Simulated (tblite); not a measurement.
# C5H10O (3-methyl-2-butanone) at IPEA1-xTB

Aim: the vertical singlet–triplet gap of C5H10O (3-methyl-2-butanone) at IPEA1-xTB, from 2 runs. The job is set up through an ASE script.

The calculation is run with tblite 0.8.0.

16 further runs of the same task are left out: 16 set aside as unsound or not needed.

**1. Starting point**

C5H10O: 16 atoms, total charge 0, spin state singlet. SMILES: `CC(=O)C(C)C`. Geometry: relaxed at PBE0-D4/def2-TZVP. This is one conformer, not always the lowest.

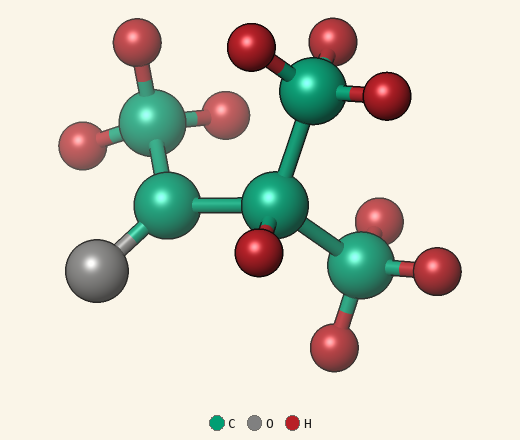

The structure, seen from a chosen angle (carbon teal, oxygen grey, hydrogen red).

**2. Energy and forces at IPEA1-xTB**

Input file xtb_job.py:

```python
import json
import numpy as np
from ase import Atom, Atoms
from tblite.ase import TBLite
from ase.units import Debye

molecule = Atoms([
    Atom("C", (-0.640620, -1.190450, 1.323980)),
    Atom("C", (0.627870, -0.466520, 0.954210)),
    Atom("O", (1.658330, -0.667760, 1.549280)),
    Atom("C", (0.578200, 0.512790, -0.205710)),
    Atom("C", (0.660230, -0.264640, -1.518780)),
    Atom("C", (-0.643320, 1.420990, -0.173280)),
    Atom("H", (-1.307600, -0.503460, 1.853310)),
    Atom("H", (-1.180290, -1.539990, 0.440930)),
    Atom("H", (-0.405240, -2.027840, 1.978070)),
    Atom("H", (1.485130, 1.115840, -0.105940)),
    Atom("H", (1.549310, -0.897410, -1.549440)),
    Atom("H", (-0.218190, -0.899850, -1.662840)),
    Atom("H", (0.706950, 0.428270, -2.362200)),
    Atom("H", (-1.569320, 0.856310, -0.309180)),
    Atom("H", (-0.586190, 2.154050, -0.981280)),
    Atom("H", (-0.715250, 1.969690, 0.768850)),
])
start = molecule.get_positions()

molecule.calc = TBLite(
    method="IPEA1-xTB",
    charge=0,
    accuracy=0.1,
    spin_polarization=1.0,
    verbosity=0,
)
print(f"Potential energy: {molecule.get_potential_energy():.6f} eV")
print(f"Dipole: {np.linalg.norm(molecule.get_dipole_moment()) / Debye:.4f} D")
print("Charges:", np.round(molecule.get_charges(), 4))
print("Forces (eV/angstrom):")
for a, F in zip(molecule, molecule.get_forces()):
    print(f"{a.symbol:<2} {F[0]:11.6f} {F[1]:11.6f} {F[2]:11.6f}")
json.dump(dict(energy=molecule.get_potential_energy(), forces=molecule.get_forces().tolist(), dipole=molecule.get_dipole_moment().tolist(), charges=molecule.get_charges().tolist(),
               symbols=molecule.get_chemical_symbols(), start=start.tolist(), final=molecule.positions.tolist()), open("results.json", "w"))
```

Run with:

```
$ python xtb_job.py
```

Output:

```text
Potential energy: -610.922311 eV
Dipole: 3.7141 D
Charges: [-0.0597  0.1659 -0.3076 -0.0125 -0.0552 -0.0578  0.0454  0.0379  0.0397
  0.0372  0.0281  0.0271  0.0282  0.0276  0.0281  0.0277]
Forces (eV/angstrom):
C    -0.313798    0.161622   -0.134939
C     0.214160   -0.102848    0.122656
O    -0.113101   -0.016573   -0.049398
C     0.097730   -0.101119    0.215360
C    -0.149663   -0.077592   -0.254686
C    -0.307490    0.114423   -0.106172
H     0.137196   -0.020440    0.009457
H     0.166531   -0.009855    0.039784
H    -0.056916   -0.093731    0.031745
H     0.053102    0.189875   -0.134957
H     0.010053    0.032526    0.102309
H     0.030670    0.028753    0.092228
H     0.029240    0.021966    0.037890
H     0.067461   -0.033253    0.020479
H     0.040745   -0.003684   -0.009686
H     0.094080   -0.090069    0.017930
```

It took 0.14 s on 1 thread of Arm Neoverse V2, shared host.

**3. The triplet, same level**

Input file run.py:

```python
"""IPEA1-xTB energy and gradient with ASE"""
import json
import numpy as np
from ase import Atoms
from ase.units import Bohr
from tblite.ase import TBLite
from ase.units import Hartree
from ase.units import Debye

atoms = Atoms(["C", "C", "O", "C", "C", "C", "H", "H", "H", "H", "H", "H", "H", "H", "H", "H"], positions=Bohr * np.array([
    [-1.210596, -2.249624, 2.501960],
    [1.186502, -0.881595, 1.803196],
    [3.133790, -1.261884, 2.927715],
    [1.092640, 0.969033, -0.388736],
    [1.247654, -0.500097, -2.870078],
    [-1.215699, 2.685282, -0.327452],
    [-2.471006, -0.951402, 3.502248],
    [-2.230425, -2.910159, 0.833237],
    [-0.765793, -3.832062, 3.738011],
    [2.806489, 2.108632, -0.200198],
    [2.927772, -1.695859, -2.928017],
    [-0.412319, -1.700470, -3.142312],
    [1.335942, 0.809313, -4.463911],
    [-2.965585, 1.618191, -0.584266],
    [-1.107739, 4.070565, -1.854350],
    [-1.351627, 3.722175, 1.452916],
]))
start = atoms.get_positions()

atoms.calc = TBLite(
    method="IPEA1-xTB",
    charge=0,
    multiplicity=3,
    accuracy=0.1,
    spin_polarization=1.0,
    verbosity=0,
)
print(f"Potential energy: {atoms.get_potential_energy() / Hartree:.6f} Eh")
print(f"Dipole: {np.linalg.norm(atoms.get_dipole_moment()) / Debye:.4f} D")
for a, q in zip(atoms, atoms.get_charges()):
    print(f"{a.symbol}{a.index + 1} {q:+.4f}")
print("Forces (eV/angstrom):")
for a, F in zip(atoms, atoms.get_forces()):
    print(f"{a.symbol:<2} {F[0]:11.6f} {F[1]:11.6f} {F[2]:11.6f}")
json.dump(dict(energy=atoms.get_potential_energy(), forces=atoms.get_forces().tolist(), dipole=atoms.get_dipole_moment().tolist(), charges=atoms.get_charges().tolist(),
               symbols=atoms.get_chemical_symbols(), start=start.tolist(), final=atoms.positions.tolist()), open("results.json", "w"))
```

Run with:

```
$ python run.py
```

Output:

```text
Potential energy: -22.272579 Eh
Dipole: 3.7628 D
C1 -0.0275
C2 +0.0448
O3 -0.2614
C4 +0.0209
C5 -0.0575
C6 -0.0555
H7 +0.0293
H8 +0.0355
H9 +0.0452
H10 +0.0443
H11 +0.0258
H12 +0.0269
H13 +0.0337
H14 +0.0297
H15 +0.0371
H16 +0.0285
Forces (eV/angstrom):
C    -0.746316    0.177342   -0.050845
C    -5.486864    1.021400   -2.677434
O     6.216668   -1.221331    3.444471
C     0.076754    0.271177   -0.670393
C    -0.153195   -0.187939   -0.294466
C    -0.325120   -0.034113    0.139209
H    -0.104026   -0.081373    0.140642
H     0.121183   -0.104441   -0.071699
H     0.055444   -0.015487   -0.060290
H    -0.021436    0.062550   -0.005335
H    -0.008677    0.072554    0.090143
H     0.041564    0.042565    0.071895
H     0.037962    0.105747   -0.020141
H     0.075528   -0.017069    0.013667
H     0.129422   -0.017007   -0.039155
H     0.091109   -0.074575   -0.010270
```

Wall time 0.16 s (1 thread of Arm Neoverse V2, shared host).

**4. Summary of results**

At IPEA1-xTB:

```
                                        quantity         value
                           singlet: total energy  -22.45098 Eh
                          singlet: dipole moment        3.71 D
               singlet: largest force on an atom    0.378 eV/Å
                           triplet: total energy  -22.27258 Eh
                          triplet: dipole moment        3.76 D
               triplet: largest force on an atom    7.211 eV/Å
vertical energy of the triplet above the singlet      4.855 eV
```

What this shows: At this shape the triplet lies 4.85 eV (112 kcal/mol) above the singlet. The largest force (singlet) is 0.38 eV/Å: the shape isn't a stationary point for this species at this level. Mulliken charges (singlet) run from -0.31 on O3 to +0.17 on C2.
